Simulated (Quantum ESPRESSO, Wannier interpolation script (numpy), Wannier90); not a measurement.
# Berry curvature and Hall response of 2H MoI2 monolayer, part 2 of 2

How large a transverse current does the Berry curvature of 2H MoI2 monolayer drive, and how does it follow the filling?

Quantum ESPRESSO and Wannier90; PBE with U = 1 eV on Mo, plane waves, spinors with spin–orbit coupling; Wannier interpolation.

So far. Step 3 (Relaxation): Over 1 geometries the lattice constant goes from 3.848 to 3.848 Å and the thickness between the outer atoms from 3.59 to 3.59 Å; the total force ends at 0.01 eV/Å. Step 4 (SCF on spinors): The run ends ferromagnetic, in the typed pattern.

## Step 8: Wannier90

Level of this step: PBE+U plane-wave DFT on spinors with spin-orbit coupling, PseudoDojo norm-conserving fully relativistic potentials; Wannier functions (Wannier90).

The subspace is chosen for smoothness across the zone with the frozen states kept; with no localisation steps the functions are the projections of the trial orbitals on that subspace.

w.win reads:

```
num_wann = 28
num_bands = 94
exclude_bands = 1-8
dis_win_max = 17.87
dis_froz_max = 3.9
dis_num_iter = 100
dis_conv_tol = 1e-7
dis_mix_ratio = 0.8
num_iter = 0
conv_tol = 1e-6
conv_window = 4
num_print_cycles = 50
guiding_centres = true
spinors = true
spn_formatted = true
write_u_matrices = true
begin projections
f=0.000000,0.000000,0.500000:s;d
f=0.333333,0.666667,0.606886:s;p
f=0.333333,0.666667,0.393114:s;p
end projections
begin unit_cell_cart
ang
 3.84778832 0.00000000 0.00000000
 -1.92389416 3.33228243 0.00000000
 0.00000000 0.00000000 16.79000000
end unit_cell_cart
begin atoms_frac
Mo 0.00000000 0.00000000 0.50000000
I 0.33333333 0.66666667 0.60688644
I 0.33333333 0.66666667 0.39311356
end atoms_frac
mp_grid = 4 4 1
begin kpoints
 0.0000000000 0.0000000000 0.0000000000
 0.0000000000 0.2500000000 0.0000000000
 0.0000000000 0.5000000000 0.0000000000
 ... (the rest of the uniform mesh)
end kpoints
```

On the command line:

```console
OMP_NUM_THREADS=1 mpirun -n 4 wannier90.x w > wannier90.out
```

Log:

```text
[excerpt: banners, tables of k-points and intermediate centres left out]
                                    SYSTEM
                                    ------
                              Lattice Vectors (Ang)
                    a_1     3.847788   0.000000   0.000000
                    a_2    -1.923894   3.332282   0.000000
                    a_3     0.000000   0.000000  16.790000
                   Unit Cell Volume:     215.27999  (Ang^3)
                        Reciprocal-Space Vectors (Ang^-1)
                    b_1     1.632934   0.942775  -0.000000
                    b_2     0.000000   1.885550   0.000000
                    b_3     0.000000  -0.000000   0.374222
 *----------------------------------------------------------------------------*
 |   Site       Fractional Coordinate          Cartesian Coordinate (Ang)     |
 +----------------------------------------------------------------------------+
 | mo   1   0.00000   0.00000   0.50000   |    0.00000   0.00000   8.39500    |
 | i    1   0.33333   0.66667   0.60689   |   -0.00000   2.22152  10.18962    |
 | i    2   0.33333   0.66667   0.39311   |   -0.00000   2.22152   6.60038    |
 *----------------------------------------------------------------------------*
                                ------------
                                K-POINT GRID
                                ------------
             Grid size =  4 x  4 x  1      Total points =   16
 *---------------------------------- MAIN ------------------------------------*
 |  Number of Wannier Functions               :                28             |
 |  Number of Objective Wannier Functions     :                28             |
[... cut ...]
 | Iter  Delta Spread     RMS Gradient      Spread (Ang^2)            |<-- CONV
 +--------------------------------------------------------------------+<-- CONV
 Initial State
      0     0.532E+02     0.0000000000       53.1587668680             <-- CONV
 Final State
  WF centre and spread    1  ( -0.001130,  0.000651,  8.395000 )     3.10368948
  WF centre and spread    2  ( -0.003839,  0.002216,  8.394995 )     2.79900145
  WF centre and spread    3  (  0.000021, -0.000012,  8.395000 )     1.47095126
  WF centre and spread    4  (  0.000012, -0.000007,  8.395000 )     1.74373022
  WF centre and spread    5  ( -0.000000, -0.002205,  8.395000 )     1.53897542
  WF centre and spread    6  ( -0.000002, -0.008073,  8.395000 )     1.76740210
  WF centre and spread    7  (  0.000000,  0.002265,  8.395000 )     1.53898189
  WF centre and spread    8  (  0.000000,  0.008232,  8.395000 )     1.76742054
  WF centre and spread    9  ( -0.000005, -0.069820,  8.395000 )     1.49667308
  WF centre and spread   10  ( -0.000050, -0.099674,  8.395000 )     1.95052452
  WF centre and spread   11  ( -0.000009,  0.070007,  8.395000 )     1.49671138
  WF centre and spread   12  ( -0.000083,  0.100145,  8.395000 )     1.95087217
  WF centre and spread   13  ( -0.000020,  2.221533, 10.178190 )     1.28990631
  WF centre and spread   14  ( -0.000029,  2.221539, 10.177631 )     1.28970555
  WF centre and spread   15  ( -0.000055,  2.221553, 10.218719 )     2.26908250
  WF centre and spread   16  ( -0.000194,  2.221634, 10.208207 )     2.21971674
  WF centre and spread   17  ( -0.000029,  2.220356, 10.181958 )     2.04754186
  WF centre and spread   18  ( -0.000110,  2.219880, 10.198584 )     2.05207871
  WF centre and spread   19  ( -0.000016,  2.222800, 10.182041 )     2.04734553
  WF centre and spread   20  ( -0.000039,  2.223328, 10.198822 )     2.05154225
  WF centre and spread   21  ( -0.000020,  2.221533,  6.611810 )     1.28990631
  WF centre and spread   22  ( -0.000029,  2.221539,  6.612369 )     1.28970493
  WF centre and spread   23  ( -0.000055,  2.221553,  6.571281 )     2.26908242
  WF centre and spread   24  ( -0.000194,  2.221634,  6.581792 )     2.21971538
  WF centre and spread   25  ( -0.000029,  2.220356,  6.608042 )     2.04754193
  WF centre and spread   26  ( -0.000110,  2.219880,  6.591415 )     2.05207685
  WF centre and spread   27  ( -0.000016,  2.222800,  6.607959 )     2.04734555
  WF centre and spread   28  ( -0.000039,  2.223329,  6.591178 )     2.05154044
  Sum of centres and spreads ( -0.006072, 35.548972,235.059994 )    53.15876678
         Spreads (Ang^2)       Omega I      =    40.593834167
        ================       Omega D      =     0.079125681
                               Omega OD     =    12.485807021
    Final Spread (Ang^2)       Omega Total  =    53.158766868
 Writing checkpoint file w.chk... done
 *---------------------------------------------------------------------------*
 |                               PLOTTING                                    |
 *---------------------------------------------------------------------------*
 All done: wannier90 exiting
```

Numbers from this step:

* gauge-invariant spread: 40.59 Å²
* diagonal spread: 0.07913 Å²
* off-diagonal spread: 12.49 Å²
* total spread: 53.16 Å²

## Step 9: Check of the interpolation

Before any sum the model is held against the path.

w.win reads:

```
(the same file with)
geninterp = true
```

On the command line:

```console
OMP_NUM_THREADS=1 postw90.x w > geninterp.out
```

Log:

```text
[excerpt: banners, tables of k-points and intermediate centres left out]
                                    SYSTEM
                                    ------
                              Lattice Vectors (Ang)
                    a_1     3.847788   0.000000   0.000000
                    a_2    -1.923894   3.332282   0.000000
                    a_3     0.000000   0.000000  16.790000
                   Unit Cell Volume:     215.27999  (Ang^3)
                        Reciprocal-Space Vectors (Ang^-1)
                    b_1     1.632934   0.942775  -0.000000
                    b_2     0.000000   1.885550   0.000000
                    b_3     0.000000  -0.000000   0.374222
 *----------------------------------------------------------------------------*
 |   Site       Fractional Coordinate          Cartesian Coordinate (Ang)     |
 +----------------------------------------------------------------------------+
 | mo   1   0.00000   0.00000   0.50000   |    0.00000   0.00000   8.39500    |
 | i    1   0.33333   0.66667   0.60689   |   -0.00000   2.22152  10.18962    |
 | i    2   0.33333   0.66667   0.39311   |   -0.00000   2.22152   6.60038    |
 *----------------------------------------------------------------------------*
 *-------------------------------- POSTW90 -----------------------------------*
 |  Number of Wannier Functions               :                28             |
 |  Number of electrons per state             :                 1             |
 |  Scissor shift applied to conduction bands :             0.000             |
 |  Number of valence bands                   :       not defined             |
 |  Fermi energy (eV)                         :             0.000             |
 |  Output verbosity (1=low, 5=high)          :                 1             |
[... cut ...]
 *----------------------------------------------------------------------------*
 *----------------------------------------------------------------------------*
 *------------------------Generic Band Interpolation--------------------------*
 |  Compute Properties at given k-points      :                 T             |
 |  Calculate band gradients                  :                 F             |
 |  Write data into a single file             :                 T             |
 *----------------------------------------------------------------------------*
 *---------------------------------- K-MESH ----------------------------------*
 +----------------------------------------------------------------------------+
 |                    Distance to Nearest-Neighbour Shells                    |
 |                    ------------------------------------                    |
 |          Shell             Distance (Ang^-1)          Multiplicity         |
 |          -----             -----------------          ------------         |
 +----------------------------------------------------------------------------+
 | The b-vectors are chosen automatically                                     |
 | The following shells are used:                       1,  2                 |
 +----------------------------------------------------------------------------+
 |                        Shell   # Nearest-Neighbours                        |
 |                        -----   --------------------                        |
 |                          1               2                                 |
 |                          2               6                                 |
 +----------------------------------------------------------------------------+
 | Completeness relation is fully satisfied [Eq. (B1), PRB 56, 12847 (1997)]  |
 +----------------------------------------------------------------------------+
 |                  b_k Vectors (Ang^-1) and Weights (Ang^2)                  |
 |                  ----------------------------------------                  |
 |            No.         b_k(x)      b_k(y)      b_k(z)        w_b           |
 |            ---        --------------------------------     --------        |
 +----------------------------------------------------------------------------+
 |                           b_k Directions (Ang^-1)                          |
 |                           -----------------------                          |
 |            No.           x           y           z                         |
 |            ---        --------------------------------                     |
 +----------------------------------------------------------------------------+
 Reading restart information from file w.chk :
 written on   at 01:22:03 ... done
 *---------------------------------------------------------------------------*
 |                      Generic Band Interpolation routines                  |
 *---------------------------------------------------------------------------*
 |                                All done.                                  |
 *---------------------------------------------------------------------------*
 *===========================================================================*
 *===========================================================================*
 All done: postw90 exiting
```

Wannier model against the run's bands. Electronic bands along the path, in eV, zero at the Fermi level; # counts the bands kept:

```csv
point,#13,#14,#15,#16,#17,#18,#19,#20
Γ,-1.88,-0.65,-0.28,-0.09,0.09,0.32,0.64,0.94
M,-2.29,-0.98,-0.81,-0.58,0.94,1.07,1.30,1.51
K,-1.72,-1.23,-0.09,0.10,0.36,0.67,1.29,1.33
Γ,-1.88,-0.65,-0.28,-0.09,0.09,0.32,0.64,0.94
```

The same for DFT:

```csv
point,#13,#14,#15,#16,#17,#18,#19,#20
Γ,-1.88,-0.65,-0.28,-0.09,0.09,0.32,0.64,0.94
M,-2.29,-0.98,-0.81,-0.58,0.94,1.07,1.30,1.51
K,-1.76,-1.24,-0.04,0.01,0.34,0.62,1.26,1.30
Γ,-1.88,-0.65,-0.28,-0.09,0.09,0.32,0.64,0.94
```

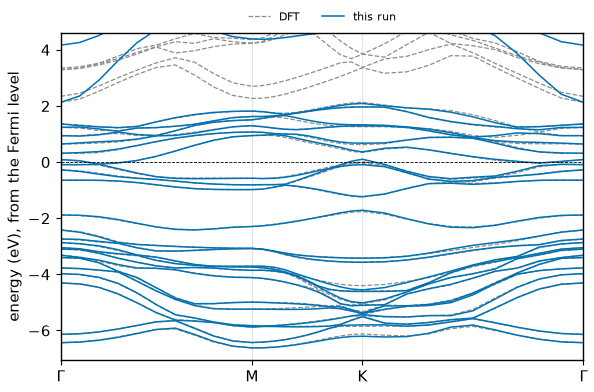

Electronic bands along the path; dashed: DFT.

This step gave:

```yaml
miss_along_the_path_near_the_fermi_energy_r_m_s: 0.0275 eV
miss_along_the_path_near_the_fermi_energy_largest: 0.0894 eV
```

## Step 10: Berry-phase sums

Now the model is summed over the zone. Several meshes show the convergence; the finer ones use the symmetry of the state to skip equivalent points.

A script takes Wannier90's subspace and gauge as they are, with no iterations of its own, and reads the exact spin matrices. Pairs of states closer than 0.02 eV are damped in the spin and orbital sums (the key broadening serves the optics alone). Meshes are rounded to multiples of the Wannier mesh, and the results are averaged over the point group, which imposes its zeros and equalities. The cell holds 16.8 Å along the normal, vacuum included. Logs give S/cm of that cell; tables and results give the sheet's conductance, and components with a current or field along the normal have no meaning. The axis is that of the majority spin, which the programs print as a positive magnetization.

berry.in reads:

```
seed = w
model = wannier90
reduce_mesh = true
fermi_energy = 1.65865
temperature = 300
threads = 4
moments = 0.000 -0.000 1.648  -0.000 0.000 0.010  0.000 -0.000 0.010
meshes = 48 48 1  104 104 1  156 156 1
outer_window = -13.52 17.87
frozen_window = -13.52 3.9
broadening = 0.2
plane = -0.5 -0.5 -0.0  1 0 0  0 1 0
plane_points = 61
filled_bands = 20
```

On the command line:

```console
python berry.py berry.in
```

Log:

```text
Wannier interpolation of Berry-phase quantities

 bands 94, functions 28, k-points 16 (4 4 1), neighbours 8
 states in the outer window: 82 to 93; frozen: 26 to 27
 subspace: Omega_I = 40.5938 A^2 [...]; least singular value of the projections 2.51e-01; [...]; share on the trial orbitals 0.9475
 total spread 53.1588 A^2
   n      centre (A)                     spread (A^2)
   1   -0.0011    0.0007    8.3950     3.1037
   2   -0.0038    0.0022    8.3950     2.7990
   3    0.0000    0.0000    8.3950     1.4710
   4    0.0000    0.0000    8.3950     1.7437
   5    0.0000   -0.0022    8.3950     1.5390
   6    0.0000   -0.0081    8.3950     1.7674
[...]
sums are averaged over 12 operations of the point group (6 with time reversal)
 model ready after 1 s

 anomalous Hall conductivity at the Fermi level (S/cm)
   mesh            T = 0: yz          zx          xy    |  T: yz          zx          xy       seconds   points summed
   48   48    1          0.0         0.0      -133.6  |         0.0         0.0      -129.8       1.0      2304
  104  104    1          0.0         0.0      -133.0  |         0.0         0.0      -129.6       0.9      2016
  156  156    1          0.0         0.0      -132.8  |         0.0         0.0      -129.6       1.8      4384
 mesh 48 48 1: spin Hall z:xy x:yz y:zx      11.2      -9.0      -4.4; orbital     135.8    -164.0     169.4; Nernst   0.000   0.000   0.585
 mesh 104 104 1: spin Hall z:xy x:yz y:zx      11.0      -9.0      -4.4; orbital     135.6    -164.1     169.1; Nernst   0.000   0.000   0.583
 mesh 156 156 1: spin Hall z:xy x:yz y:zx      11.1      -9.0      -4.4; orbital     135.7    -164.0     169.3; Nernst   0.000   0.000   0.585
 largest part removed by the averaging on the shifted mesh 48 48 1 (noise of model and mesh): ahc 0, shc 0, ohc 0

 at the Fermi level, T = 300 K: states below 20.061, density of states 1.516 /eV a cell
 anomalous Nernst conductivity yz zx xy (A/(m K)):     0.000     0.000     0.585
 plasma energies xx yy zz (eV):    0.977    0.977    0.000
 spin moment of the model (muB):    0.000    0.000    2.105
 orbital moment about the atoms (muB):   0.0000   0.0000   0.0170
 spin Hall conductivity ((hbar/e) S/cm); rows current, columns field
   x         0.0        0.0        0.0
             0.0        0.0       -9.0
             0.0        4.4        0.0
   y         0.0        0.0        9.0
             0.0        0.0        0.0
            -4.4        0.0        0.0
   z         0.0       11.1        0.0
           -11.1        0.0        0.0
             0.0        0.0        0.0
 orbital (atom-centred) Hall conductivity ((hbar/e) S/cm); rows current, columns field
   x         0.0        0.0        0.0
             0.0        0.0     -164.0
             0.0     -169.3        0.0
   y         0.0        0.0      164.0
             0.0        0.0        0.0
           169.3        0.0        0.0
   z         0.0      135.7        0.0
          -135.7        0.0        0.0
             0.0        0.0        0.0
[...]
curvature map on 61 x 61 points: largest |Omega| x y z (A^2)        0.0        0.0       24.4

 hybrid Wannier centres of the lowest 20 bands of the model
   normal  place   least direct gap (eV)   Chern number
   b3      0.0          0.000      not separated

 done after 7 s
```

Elapsed: 7 s, on 4 threads; peak memory 0.14 GiB.

The coarse mesh showed a gap, so the Fermi energy was left as typed; on the dense mesh the bands cross it and the electron count is off, so these sums are not taken as properties.

Numbers from this step:

* least singular value of the projections: 0.2514
* miss along the path near the Fermi energy, r.m.s.: 0.0275 eV
* miss along the path near the Fermi energy, largest: 0.0894 eV

## Step 11: Outcome

```json
{
 "Hall conductivities": "none obtained"
}
```

In words: No Hall value is taken from this chain: the electron count at the typed Fermi energy is off, as told above.

[Logs and program files are shortened in this print: banners, set-up blocks, solver, clock and traceback lines can be left out without a mark of their own.]

[Logs are printed without paths, hosts, clocks, repeated set-up lines and the standing remarks that a program may print on its own settings, such as how far it seeks lower states.]

[Hosts, paths, dates, database ids (printed as entryN), source tags and the programs' standing remarks are cut or masked in the printed files.]

[Where a cell is said to come from a database of computed structures, the database is the Materials Project.]

[Lattice constants of own cells that a recipe calls measured were typed without a cited source.]

[This study's Quantum ESPRESSO runs used version 7.5.]
